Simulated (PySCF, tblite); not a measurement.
**C8H12FLiN4, a solvent cluster: infrared bands, interaction energy, NMR shifts and electronic excitations**

Wanted: the infrared bands, interaction energy, NMR shifts and electronic excitations for `[Li][F]` with 4 × `CC#N`.

Programs: tblite 0.8.0 and PySCF 2.14.0. All values are calculated, for the isolated system unless a continuum is named. Atoms count from 0, parts from 1.

### 1 Starting point

26 atoms, charge 0, multiplicity 1; geometry: rigid parts in contact. Parts: 1 = atoms 0–1, `[Li][F]`, charge 0; 2 = atoms 2–7, `CC#N`, charge 0; 3 = atoms 8–13, `CC#N`, charge 0; 4 = atoms 14–19, `CC#N`, charge 0; 5 = atoms 20–25, `CC#N`, charge 0.

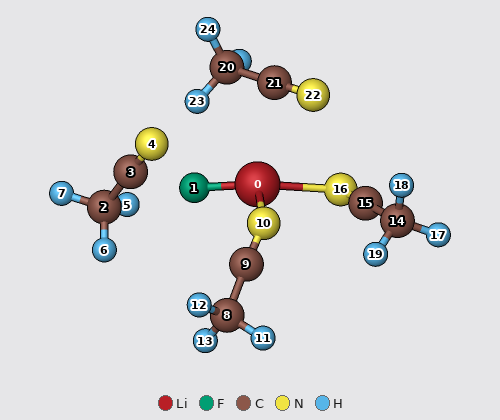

The starting geometry (lithium red, fluorine teal, carbon brown, nitrogen yellow, hydrogen blue), atoms numbered.

### 2 Docking the parts with GFN2-xTB

The job: settings as JSON, then the geometry in Å.

```
{"job": {"kind": "dock", "xc": "GFN2-xTB", "basis": "xTB"}, "charge": 0, "multiplicity": 1, "parts": [{"atoms": "0-1", "charge": 0, "multiplicity": 1}, {"atoms": "2-7", "charge": 0, "multiplicity": 1}, {"atoms": "8-13", "charge": 0, "multiplicity": 1}, {"atoms": "14-19", "charge": 0, "multiplicity": 1}, {"atoms": "20-25", "charge": 0, "multiplicity": 1}]}
Li     1.021641     0.102544    -0.620784
F      0.169812     0.633952     0.603187
C     -1.526945     3.378086     0.046982
C     -1.926676     3.065248    -1.291689
N     -2.240318     2.822181    -2.365413
H     -0.979187     2.530277     0.461918
H     -0.889582     4.262278     0.039669
H     -2.412795     3.573931     0.649367
C      2.066198     4.172017    -1.608690
C      1.650964     2.809450    -1.750583
N      1.330428     1.731406    -1.935131
H      2.937485     4.331534    -2.244311
H      1.245454     4.803357    -1.945375
H      2.316856     4.404175    -0.573099
C      3.512549    -0.040184    -3.520881
C      2.972441    -0.590728    -2.318409
N      2.556957    -1.042582    -1.356050
H      4.488390    -0.481646    -3.723385
H      2.822948    -0.261513    -4.333799
H      3.606945     1.040173    -3.411836
C     -1.613126    -0.986626    -1.522148
C     -0.770298    -0.855189    -2.670365
N     -0.079632    -0.768933    -3.579547
H     -1.528637    -0.070878    -0.939591
H     -2.650821    -1.144219    -1.814749
H     -1.268398    -1.822284    -0.910959
```

Method: GFN2-xTB search for minima from random contacts, gas phase.

The run is started by

```console
$ OMP_NUM_THREADS=1 python cluster_run.py task.json out
```

One launch serves the whole session: the jobs run in the order shown.

The program printed:

```text
step      E/eV     max force
  0   -1085.46332    0.144
  1   -1085.46402    0.410
  2   -1085.46761    0.159
  3   -1085.47204    0.141
  4   -1085.47383    0.281
  5   -1085.47615    0.458
  6   -1085.48065    0.184
  7   -1085.48413    0.287
  8   -1085.48489    0.754
  9   -1085.48788    0.171
 10   -1085.48936    0.132
 11   -1085.49194    0.146
 12   -1085.49340    0.370
 13   -1085.49564    0.348
 14   -1085.49904    0.190
 15   -1085.50784    0.188
 16   -1085.51180    0.205
 17   -1085.52044    0.210
 18   -1085.52624    0.201
 19   -1085.53098    0.215
 20   -1085.53363    0.195
 21   -1085.53917    0.192
 22   -1085.54597    0.246
 23   -1085.55359    0.321
 24   -1085.56092    0.338
 25   -1085.57531    0.174
 26   -1085.58109    0.345
 27   -1085.58762    0.246
 28   -1085.59265    0.231
 29   -1085.59652    0.188
 30   -1085.60704    0.161
 31   -1085.61443    0.307
 32   -1085.61875    0.286
 33   -1085.62347    0.181
 34   -1085.62589    0.129
 35   -1085.62767    0.172
 36   -1085.62988    0.169
 37   -1085.63285    0.173
 38   -1085.63628    0.165
 39   -1085.64033    0.173
 40   -1085.64524    0.165
 41   -1085.65005    0.132
 42   -1085.65427    0.114
 43   -1085.65762    0.141
 44   -1085.66040    0.172
 45   -1085.66350    0.195
 46   -1085.66740    0.134
 47   -1085.67239    0.131
 48   -1085.67566    0.142
 49   -1085.68106    0.172
 50   -1085.68812    0.256
 51   -1085.68934    0.404
 52   -1085.69904    0.158
 53   -1085.70269    0.200
 54   -1085.70738    0.114
 55   -1085.70999    0.124
 56   -1085.71415    0.225
 57   -1085.71725    0.133
 58   -1085.72008    0.114
 59   -1085.72252    0.102
 60   -1085.72509    0.103
 61   -1085.72700    0.122
 62   -1085.72885    0.121
 63   -1085.73109    0.124
 64   -1085.73383    0.122
 65   -1085.73636    0.245
 66   -1085.73839    0.187
 67   -1085.73994    0.118
 68   -1085.74146    0.248
 69   -1085.74290    0.098
 70   -1085.74437    0.224
 71   -1085.74563    0.188
 72   -1085.74685    0.191
 73   -1085.75004    0.179
 74   -1085.75327    0.234
 75   -1085.75667    0.279
 76   -1085.75885    0.245
 77   -1085.76089    0.161
 78   -1085.76367    0.099
 79   -1085.76496    0.104
 80   -1085.76704    0.203
 81   -1085.76968    0.206
 82   -1085.77457    0.189
 83   -1085.77837    0.157
 84   -1085.78217    0.138
 85   -1085.78509    0.182
 86   -1085.78811    0.153
 87   -1085.78993    0.097
 88   -1085.79105    0.125
 89   -1085.79207    0.123
 90   -1085.79325    0.074
 91   -1085.79423    0.099
 92   -1085.79540    0.083
 93   -1085.79674    0.092
 94   -1085.79821    0.074
 95   -1085.79966    0.069
 96   -1085.80105    0.077
 97   -1085.80237    0.063
 98   -1085.80365    0.083
 99   -1085.80490    0.090
100   -1085.80640    0.091
101   -1085.80814    0.098
102   -1085.81017    0.120
103   -1085.81230    0.089
104   -1085.81464    0.122
105   -1085.81671    0.107
106   -1085.81874    0.121
107   -1085.82048    0.122
108   -1085.82129    0.091
109   -1085.82173    0.049
110   -1085.82199    0.039
111   -1085.82232    0.047
112   -1085.82265    0.057
113   -1085.82319    0.072
114   -1085.82384    0.060
115   -1085.82455    0.071
116   -1085.82517    0.075
117   -1085.82581    0.065
118   -1085.82657    0.080
119   -1085.82756    0.091
120   -1085.82864    0.082
121   -1085.82953    0.063
122   -1085.83023    0.072
123   -1085.83087    0.062
124   -1085.83167    0.083
125   -1085.83235    0.101
126   -1085.83293    0.106
127   -1085.83343    0.065
128   -1085.83388    0.054
129   -1085.83434    0.069
130   -1085.83485    0.050
131   -1085.83522    0.053
132   -1085.83548    0.105
133   -1085.83581    0.039
134   -1085.83613    0.044
135   -1085.83641    0.043
136   -1085.83662    0.050
137   -1085.83687    0.078
138   -1085.83712    0.115
139   -1085.83748    0.081
140   -1085.83803    0.078
141   -1085.83859    0.090
142   -1085.83915    0.063
143   -1085.83966    0.047
144   -1085.84015    0.064
145   -1085.84061    0.055
146   -1085.84108    0.095
147   -1085.84152    0.057
148   -1085.84206    0.059
149   -1085.84267    0.060
150   -1085.84315    0.052
151   -1085.84362    0.046
152   -1085.84407    0.062
153   -1085.84443    0.073
154   -1085.84486    0.122
155   -1085.84518    0.075
156   -1085.84567    0.044
157   -1085.84595    0.062
158   -1085.84647    0.049
159   -1085.84684    0.062
160   -1085.84720    0.042
161   -1085.84753    0.055
162   -1085.84793    0.085
163   -1085.84839    0.058
164   -1085.84893    0.055
165   -1085.84951    0.063
166   -1085.85006    0.093
167   -1085.85054    0.073
168   -1085.85095    0.053
169   -1085.85134    0.057
170   -1085.85171    0.079
171   -1085.85206    0.068
172   -1085.85227    0.033
173   -1085.85246    0.036
174   -1085.85262    0.054
175   -1085.85278    0.049
176   -1085.85291    0.023
177   -1085.85303    0.024
178   -1085.85315    0.029
179   -1085.85326    0.023
180   -1085.85339    0.024
181   -1085.85358    0.030
182   -1085.85381    0.048
183   -1085.85407    0.048
184   -1085.85435    0.029
185   -1085.85471    0.039
186   -1085.85518    0.062
187   -1085.85571    0.075
188   -1085.85615    0.061
189   -1085.85640    0.069
190   -1085.85680    0.088
191   -1085.85727    0.060
192   -1085.85791    0.098
193   -1085.85842    0.065
194   -1085.85870    0.082
195   -1085.85894    0.093
196   -1085.85926    0.085
197   -1085.85953    0.072
198   -1085.86009    0.061
199   -1085.86033    0.056
200   -1085.86060    0.094
201   -1085.86060    0.094
202   -1085.86714    0.132
203   -1085.87033    0.252
204   -1085.87266    0.170
205   -1085.87638    0.087
206   -1085.87860    0.220
207   -1085.88226    0.377
208   -1085.88589    0.192
209   -1085.88922    0.187
210   -1085.89270    0.170
211   -1085.89562    0.162
212   -1085.89826    0.138
213   -1085.89973    0.175
214   -1085.90000    0.425
215   -1085.88918    0.605
216   -1085.89665    0.430
217   -1085.90042    0.356
218   -1085.88059    1.149
219   -1085.90251    0.244
220   -1085.89989    0.356
221   -1085.90225    0.187
222   -1085.89920    0.431
223   -1085.90143    0.466
224   -1085.89604    0.368
225   -1085.90600    0.107
226   -1085.90596    0.191
227   -1085.90710    0.128
228   -1085.90743    0.293
229   -1085.90900    0.112
230   -1085.91081    0.293
231   -1085.91250    0.308
232   -1085.91398    0.162
233   -1085.91335    0.396
234   -1085.90595    0.845
235   -1085.91403    0.391
236   -1085.91512    0.397
237   -1085.91745    0.199
238   -1085.91764    0.142
239   -1085.91999    0.117
240   -1085.91936    0.313
241   -1085.92133    0.112
242   -1085.92082    0.248
243   -1085.92333    0.167
244   -1085.92231    0.491
245   -1085.92524    0.192
246   -1085.92547    0.350
247   -1085.92608    0.315
248   -1085.92419    0.483
249   -1085.92916    0.280
250   -1085.92787    0.281
251   -1085.93134    0.130
252   -1085.93138    0.267
253   -1085.93299    0.125
254   -1085.93162    0.237
255   -1085.93468    0.105
256   -1085.93110    0.345
257   -1085.93479    0.146
258   -1085.92858    0.532
259   -1085.93598    0.041
260   -1085.93592    0.157
261   -1085.93642    0.079
262   -1085.93650    0.063
263   -1085.93676    0.043
264   -1085.93688    0.048
265   -1085.93698    0.071
266   -1085.93713    0.033
267   -1085.93721    0.087
268   -1085.93732    0.080
269   -1085.93749    0.037
270   -1085.93760    0.039
271   -1085.93767    0.049
272   -1085.93777    0.023
273   -1085.93782    0.027
274   -1085.93787    0.031
275   -1085.93791    0.035
276   -1085.93795    0.031
277   -1085.93800    0.042
278   -1085.93805    0.029
279   -1085.93808    0.022
280   -1085.93813    0.022
281   -1085.93818    0.037
282   -1085.93818    0.037
283   -1085.93847    0.014

distinct minima (kcal/mol above the lowest): 0.00 1.02 1.75
binding energy -45.788 kcal/mol
```

Run time: 20 s. Hardware: 1 thread of Arm Neoverse V2, shared host.

Step by step:

```csv
step,energy from step 0 (eV),largest force (eV/Å)
0,0.0000,0.1444
11,-0.0286,0.1457
22,-0.0826,0.2465
33,-0.1601,0.1808
44,-0.1971,0.1720
55,-0.2467,0.1238
66,-0.2751,0.1875
77,-0.2976,0.1607
88,-0.3277,0.1252
99,-0.3416,0.0900
110,-0.3587,0.0389
121,-0.3662,0.0630
132,-0.3722,0.1046
143,-0.3763,0.0472
154,-0.3815,0.1224
165,-0.3862,0.0622
176,-0.3896,0.0228
187,-0.3924,0.0751
198,-0.3968,0.0601
209,-0.4259,0.1877
220,-0.4366,0.3557
231,-0.4492,0.3075
242,-0.4575,0.2480
253,-0.4697,0.1247
264,-0.4736,0.0479
275,-0.4746,0.0357
283,-0.4751,0.0140
```

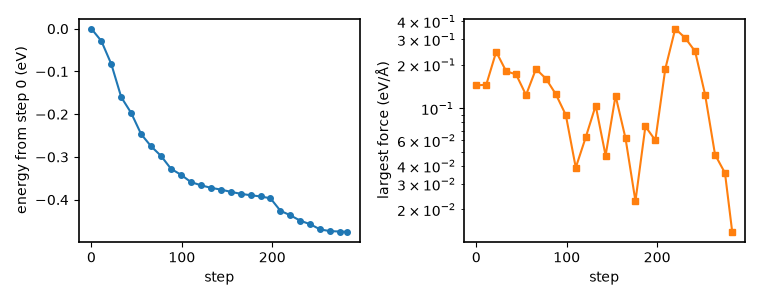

Energy and force, step by step.

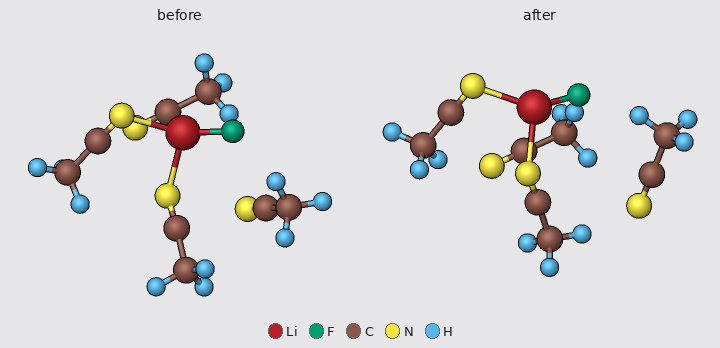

Before and after, at one scale.

Distances of close pairs at the start and the end, largest changes first:

```csv
bond,before (Å),after (Å),change (Å)
Li0–F1,1.583,1.598,+0.015
Li0–N10,2.116,2.106,-0.010
C2–C3,1.432,1.424,-0.008
Li0–N16,2.052,2.044,-0.008
C20–C21,1.430,1.424,-0.007
C8–C9,1.431,1.426,-0.006
C8–H12,1.089,1.094,+0.005
C9–N10,1.140,1.143,+0.004
```

The start already departs from the parts as drawn, at Li0–N10, Li0–N16.

Contacts between the parts in the structure taken on (a selection, picked against the atoms' radii; other short pairs can be missing):

```csv
atoms,distance (Å),kind (by distance and angle),angle (°)
Li0···N16,2.04,bonding distance,–
Li0···N10,2.11,bonding distance,–
H12···N4,2.06,weak hydrogen bond,162
H5···F1,2.00,weak hydrogen bond,161
H23···F1,2.09,weak hydrogen bond,155
H18···N22,2.16,weak hydrogen bond,150
Li0···C15,2.62,inside the van der Waals sum,–
```

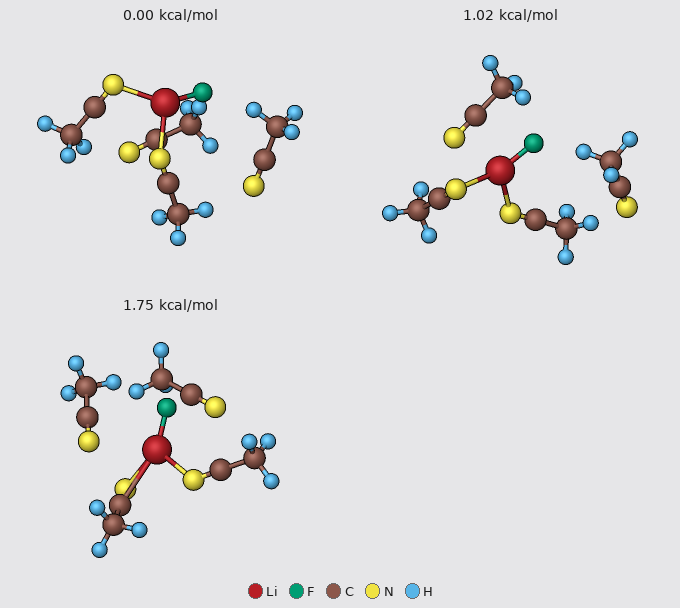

The minima found from 3 starts, with xTB energies counted from the lowest.

### 3 Harmonic vibrations: GFN2-xTB

The job: settings as JSON, then the geometry in Å.

```
{"job": {"kind": "ir", "xc": "GFN2-xTB", "basis": "xTB"}, "charge": 0, "multiplicity": 1, "parts": [{"atoms": "0-1", "charge": 0, "multiplicity": 1}, {"atoms": "2-7", "charge": 0, "multiplicity": 1}, {"atoms": "8-13", "charge": 0, "multiplicity": 1}, {"atoms": "14-19", "charge": 0, "multiplicity": 1}, {"atoms": "20-25", "charge": 0, "multiplicity": 1}]}
Li     1.536137    -0.159139    -0.476807
F      0.031141    -0.069200     0.051548
C     -1.772734     2.079762     1.261981
C     -1.607164     3.012266     0.198697
N     -1.466389     3.745913    -0.671108
H     -1.164355     1.201771     1.035032
H     -1.433686     2.517982     2.198623
H     -2.817850     1.787197     1.345907
C      1.285673     3.785502    -2.146474
C      1.844570     2.636270    -1.514309
N      2.313805     1.723688    -1.009982
H      1.191105     3.596293    -3.214653
H      0.294025     3.968727    -1.722462
H      1.922232     4.652177    -1.975523
C      3.630101    -0.326713    -3.569285
C      3.177276    -0.944057    -2.366294
N      2.817062    -1.451337    -1.407854
H      4.007690    -1.079560    -4.259307
H      2.782288     0.195156    -4.016719
H      4.415341     0.389833    -3.335395
C     -1.444823     0.683997    -2.576407
C     -0.237581     0.791641    -3.323595
N      0.737053     0.887355    -3.919573
H     -1.196199     0.260655    -1.602842
H     -1.878769     1.672927    -2.434144
H     -2.150264     0.034278    -3.091201
```

Level: GFN2-xTB harmonic vibrations, gas phase.

The program printed:

```text
mode    cm-1     km/mol
  1      21.6      3.38
  2      25.1      3.70
  3      31.0      1.27
  4      35.1     10.74
  5      38.9      1.19
  6      47.0      3.83
  7      57.1      4.04
  8      59.1      3.08
  9      65.3      9.62
 10      75.7      8.19
 11      86.9      5.13
 12     115.1      7.84
 13     126.8     13.96
 14     133.6     11.71
 15     146.4      2.21
 16     149.4     21.84
 17     157.7     97.53
 18     164.1     65.28
 19     168.4      3.51
 20     182.5      1.38
 21     188.8     17.03
 22     212.4     45.79
 23     273.2    109.91
 24     380.5      1.46
 25     381.2     13.14
 26     388.9      6.11
 27     390.6      0.82
 28     392.8      3.24
 29     394.8      2.69
 30     398.5      3.07
 31     406.7      2.15
 32     739.2    150.66
 33     987.4     44.84
 34     990.1     18.56
 35     992.1     52.16
 36     994.0     19.51
 37     998.1     11.01
 38     999.2     26.15
 39    1001.0     45.29
 40    1003.6      9.71
 41    1008.4      5.81
 42    1010.5      4.63
 43    1014.7      8.31
 44    1015.4      3.49
 45    1359.3     48.45
 46    1360.8     50.13
 47    1362.3     18.12
 48    1363.0     48.35
 49    1398.1     41.74
 50    1399.8      9.59
 51    1401.4     25.11
 52    1404.1     13.26
 53    1404.4      1.35
 54    1407.2      2.54
 55    1409.3     39.20
 56    1409.6      8.33
 57    2399.8     92.17
 58    2400.8    291.83
 59    2415.3    212.78
 60    2420.4    467.59
 61    2956.1     84.36
 62    2993.6     45.57
 63    2998.4    118.65
 64    3015.6     52.78
 65    3019.3     18.77
 66    3022.1      0.94
 67    3022.7      6.49
 68    3023.3      4.01
 69    3023.5      7.63
 70    3025.6      0.56
 71    3026.5      9.95
 72    3027.8      3.56
```

Run time: 1.6 s. Hardware: 1 thread of Arm Neoverse V2, shared host; peak memory 0.19 GiB.

The strongest bands and the atoms that carry them:

```csv
cm⁻¹,km/mol,atoms
273,109.9,Li0 77 %
739,150.7,"Li0 76 %, F1 24 %"
2401,291.8,"C21 52 %, N22 33 %"
2415,212.8,"C9 43 %, N10 28 %, C15 13 %"
2420,467.6,"C15 46 %, N16 29 %, C9 12 %"
2998,118.7,H5 87 %
```

Strongest bands of the parts alone (cm⁻¹, km/mol): part 1: 890 (111); part 2: 998 (18), 1368 (23), 2423 (197); part 3: 998 (18), 1368 (23), 2423 (197); part 4: 998 (18), 1368 (23), 2423 (197); part 5: 998 (18), 1368 (23), 2423 (197).

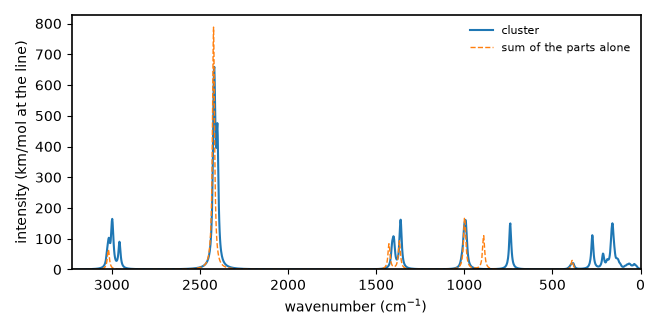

Infrared spectrum, unscaled, lines 14 cm⁻¹ wide, with the parts alone dashed.

On forming the cluster at 298.15 K and 1 atm (harmonic, kcal/mol): zero-point energy +3.08, all enthalpy terms beyond the electronic energy +4.31, −TΔS +37.29.

(Continued in part 2 of 4.)
